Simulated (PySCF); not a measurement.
# Frequency calculation, with input and output: SnN₂

The run: frequency calculation of SnN₂. Method and program: UKS-based PBE0, Sn def2-TZVP with ECP28, N def2-TZVP; non-relativistic Hamiltonian with a scalar-relativistic core potential; density fitting (PySCF 2.14.0).

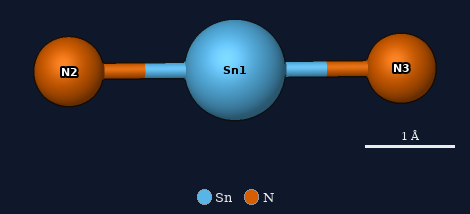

The structure (ball-and-stick view, seen on its broad side; atoms are numbered from 1 in the order of the input). Sticks mark near contacts. Bond lengths as drawn: N–Sn 1.89 Å.

Results in brief

- outcome: converged
- total energy: −323.466890 hartree
- ⟨S²⟩: 1.169
- HOMO: −7.49 eV
- LUMO: −4.62 eV
- zero-point energy: 0.003642 hartree
- dipole moment: 0.00 D
- wavenumbers, lowest and highest: 125 and 711 cm⁻¹
- hardware: 2 threads of Arm Neoverse V2, 24 GiB of memory available, shared host
- wall time: 35 s (CPU time 65 s)
- peak memory: 1.1 GiB

Notes

Checks after the run noted: the SCF density has lower symmetry than the nuclear frame; spin contamination. ⟨S²⟩ is 1.17 against 0.00 for a pure state: the solution is spin-contaminated.

Input file
```python
from pyscf import gto, scf, dft
mol = gto.M(atom='''
Sn     0.000000     0.000000     0.000000
N      1.891347    -0.000000    -0.000000
N     -1.891347     0.000000     0.000000''',
    basis={'Sn': 'def2-TZVP', 'N': 'def2-TZVP'},
    ecp={'Sn': 'def2-TZVP'},
    charge=0, spin=0)
mf = dft.UKS(mol, xc='PBE0')
mf.grids.atom_grid = (75, 302)
aux = {'Sn': 'def2-universal-JKFIT', 'N': 'def2-universal-JKFIT'}
mf = mf.density_fit(auxbasis=aux)
mf.conv_tol = 1e-09
mf.diis_space = 10
mf.max_cycle = 60
mf.verbose = 4
mf.kernel()
```

The script is an equivalent of the set-up of the self-consistent field. The run itself was carried out by a driver, which started from the orbitals of the step before it where there was one and computed the further properties.

Launch command:
```bash
OMP_NUM_THREADS=2 python axn.py task.json out
```

The program's output
```
init E= -323.466889791188
  alpha nocc = 18  HOMO = -0.275258086497493  LUMO = -0.169839001005599
  beta  nocc = 18  HOMO = -0.275258086354199  LUMO = -0.169839001005599
  HOMO = -0.275258086354  LUMO = -0.169839001006  gap/eV = 2.86860
cycle= 1 E= -323.466889791032  delta_E= 1.56e-10  |g|= 1.84e-05  |ddm|= 1.33e-05
  alpha nocc = 18  HOMO = -0.275258459117245  LUMO = -0.16983993163028
  beta  nocc = 18  HOMO = -0.275258458246983  LUMO = -0.16983993163028
  HOMO = -0.275258458247  LUMO = -0.16983993163  gap/eV = 2.86858
cycle= 2 E= -323.466889784154  delta_E= 6.88e-09  |g|= 0.000117  |ddm|= 7.32e-05
  alpha nocc = 18  HOMO = -0.275258349746792  LUMO = -0.169839656811654
  beta  nocc = 18  HOMO = -0.275258349634369  LUMO = -0.169839656811654
  HOMO = -0.275258349634  LUMO = -0.169839656812  gap/eV = 2.86859
cycle= 3 E= -323.466889791227  delta_E= -7.07e-09  |g|= 3.93e-06  |ddm|= 6.29e-05
  alpha nocc = 18  HOMO = -0.275258212259491  LUMO = -0.169839311471051
  beta  nocc = 18  HOMO = -0.275258212156576  LUMO = -0.169839311471051
  HOMO = -0.275258212157  LUMO = -0.169839311471  gap/eV = 2.86859
cycle= 4 E= -323.466889791242  delta_E= -1.48e-11  |g|= 1.6e-06  |ddm|= 4.03e-06
  alpha nocc = 18  HOMO = -0.275258187563425  LUMO = -0.169839260184652
  beta  nocc = 18  HOMO = -0.275258187505798  LUMO = -0.169839260184652
  HOMO = -0.275258187506  LUMO = -0.169839260185  gap/eV = 2.86860
Extra cycle  E= -323.466889791278  delta_E= -3.62e-11  |g|= 2.04e-06  |ddm|= 8.07e-06
converged SCF energy = -323.466889791278  <S^2> = 1.1693738  2S+1 = 2.3827495
```

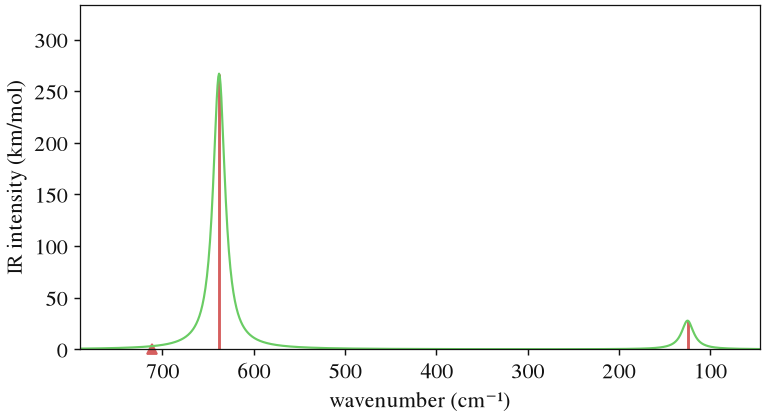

Harmonic infrared spectrum, unscaled: sticks (degenerate modes added up, dark ones marked on the axis) with a Lorentzian envelope of 16 cm⁻¹ full width, scaled to the tallest stick. 4 modes from 125 to 711 cm⁻¹, none imaginary. The strongest line is at 638 cm⁻¹ (267 km/mol). All modes, in cm⁻¹ (km/mol): 125 (13.9), 125 (13.9), 638 (267), 711 (0.0).

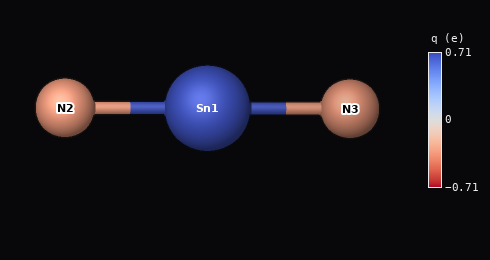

Mulliken charges, as the colour of each atom (ball-and-stick view, seen on its broad side; atoms are numbered from 1 in the order of the input). By element: Sn +0.68 and N −0.34 e.
